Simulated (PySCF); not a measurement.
## Electronic structure of C₈H₂₀O₃Sn (SnEt(OEt)3) in real space

| atom | x (Å) | y (Å) | z (Å) |
| --- | --- | --- | --- |
| Sn | 0.2678 | -0.1320 | 0.9174 |
| C | -0.0355 | -0.0403 | 3.0316 |
| C | 0.9738 | -0.8917 | 3.7885 |
| H | -1.0705 | -0.3722 | 3.2061 |
| H | 0.0209 | 1.0228 | 3.3118 |
| H | 0.7969 | -0.8345 | 4.8747 |
| H | 0.9087 | -1.9508 | 3.4970 |
| H | 2.0065 | -0.5598 | 3.6029 |
| O | 2.1313 | 0.2433 | 0.3785 |
| C | 2.5035 | 1.2338 | -0.5482 |
| C | 2.0479 | 0.9351 | -1.9622 |
| H | 2.1277 | 2.2318 | -0.2477 |
| H | 3.6067 | 1.2923 | -0.5146 |
| H | 2.4366 | 1.6878 | -2.6663 |
| H | 2.4076 | -0.0548 | -2.2837 |
| H | 0.9482 | 0.9534 | -2.0210 |
| O | -0.7968 | 1.1313 | -0.1971 |
| C | -2.2008 | 1.1527 | -0.1345 |
| C | -2.7247 | 2.1344 | -1.1585 |
| H | -2.6290 | 0.1492 | -0.3335 |
| H | -2.5544 | 1.4502 | 0.8751 |
| H | -3.8238 | 2.1909 | -1.1262 |
| H | -2.3147 | 3.1378 | -0.9693 |
| H | -2.4204 | 1.8290 | -2.1711 |
| O | -0.1359 | -1.9940 | 0.3761 |
| C | 0.1572 | -2.4878 | -0.9062 |
| C | -0.8322 | -2.0164 | -1.9543 |
| H | 1.1864 | -2.2182 | -1.2158 |
| H | 0.1331 | -3.5908 | -0.8411 |
| H | -0.6087 | -2.4589 | -2.9379 |
| H | -1.8569 | -2.3019 | -1.6705 |
| H | -0.8005 | -0.9200 | -2.0587 |

Geometry: PBE0-D3(BJ)/def2-SVP; core potentials replace the inner electrons of Sn.

All numbers below come from CAM-B3LYP/def2-SVPD, SCF density, gas phase, scalar-relativistic core potentials on the heavy atoms (PySCF).

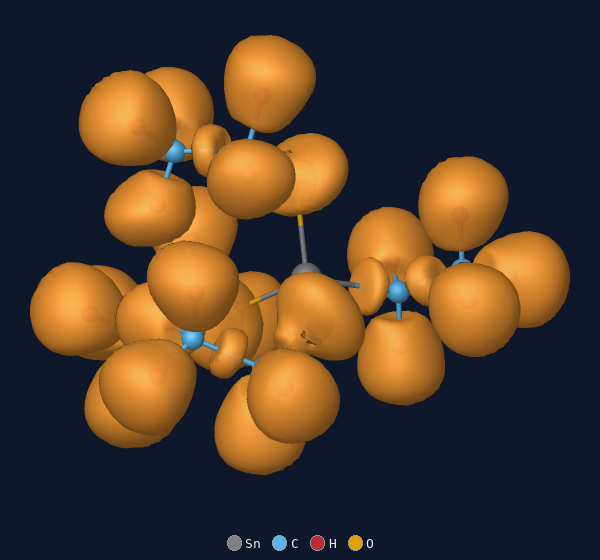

Figure 1. Isosurface of the electron localisation function at 0.75 (orange), seen from one side. Core shells and regions of very low density are left out.

> Identify the bonds, lone pairs and shells in this picture.

The surface consists of four regions between bonded C–C atoms (shared pairs), 20 regions around hydrogen nuclei, one lobe of the valence shell of C pointing towards Sn (polar bonds) and three regions on O in which the atom's valence shell and bonds are merged.


C–O (1.40 Å): the ELF peaks at about 0.90 between the atoms (a shared but strongly polarised pair). C–C (1.51 Å): the ELF peaks at about 0.95 between the atoms: a shared electron pair.

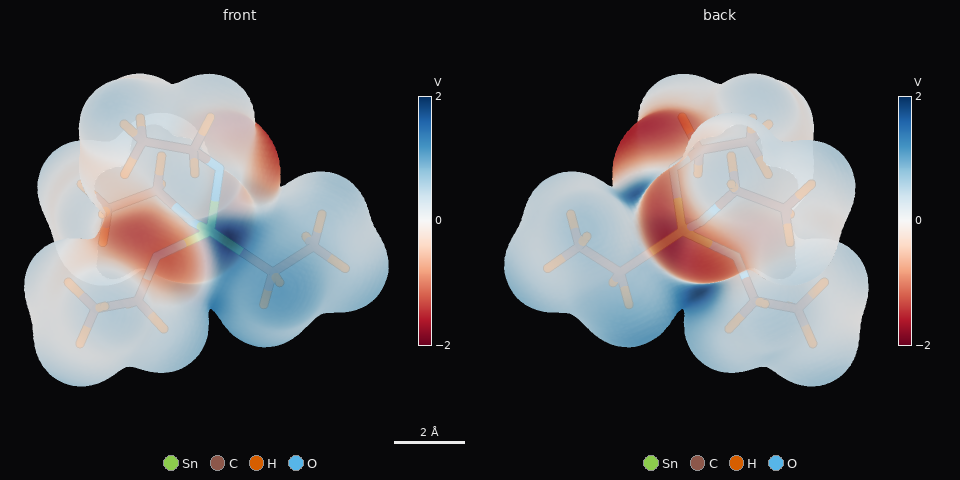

Figure 2. The electrostatic potential painted on the density surface at 0.002 e/bohr³, seen from the front and from behind; the colour scale runs from red (negative) to blue (positive).

> Describe the electrostatic potential map.

The most negative region (about −1.5 V) lies over O9 and O25, the most positive (about +1.7 V) over Sn1.

> How polar is the molecule by this calculation?

Its dipole moment is 1.82 D.

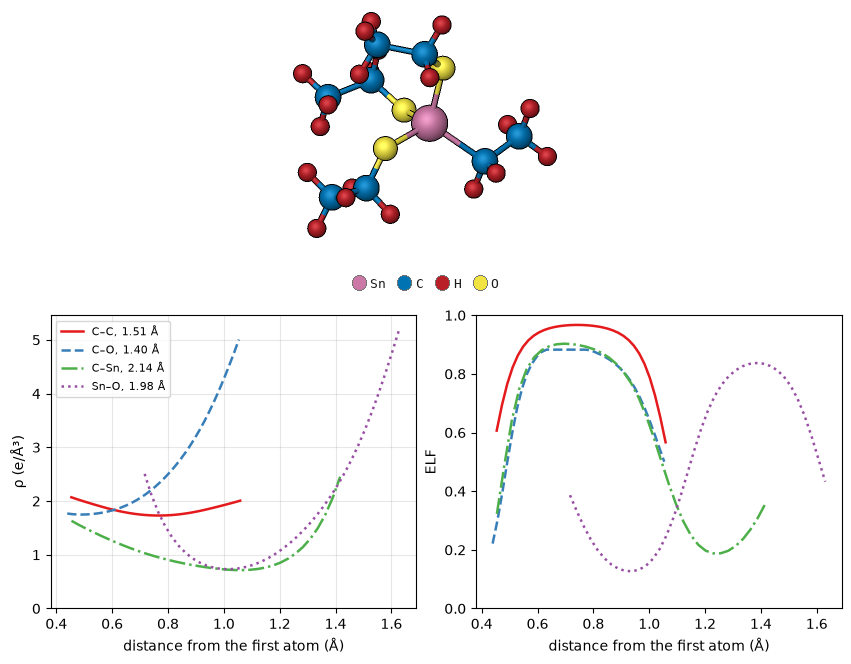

Figure 3. Electron density and ELF along straight lines between neighbouring atoms. The curves leave out the atomic cores. The structure is drawn too.

> What can be read from the curves?

C–C (1.51 Å): ρ is about 1.7 e/Å³ halfway; the ELF peaks at about 0.95 between the atoms, as expected for localised, covalent bonding.
C–O (1.40 Å): ρ at the midpoint is about 2.1 e/Å³, with its minimum of 1.7 e/Å³ about 0.5 Å from C; the ELF peaks at about 0.90 between the atoms (a polar covalent bond).
C–Sn (2.14 Å): ρ is about 0.71 e/Å³ halfway; the ELF peaks at about 0.90 in the valence shell of C, 0.7 Å from its nucleus, and drops to about 0.20 between the two atoms.
Sn–O (1.98 Å): ρ at the midpoint is about 0.74 e/Å³; the ELF peaks at about 0.85 in the valence shell of O, 0.6 Å from its nucleus, and drops to about 0.15 between the two atoms.

Run time: the TDDFT CAM-B3LYP/def2-SVPD run behind this (32 atoms in its input) took 4 min of wall time on 2 threads of Intel Xeon Platinum 8488C, with a peak memory of 4.2 GiB. The host was shared with other jobs, which can slow a run.
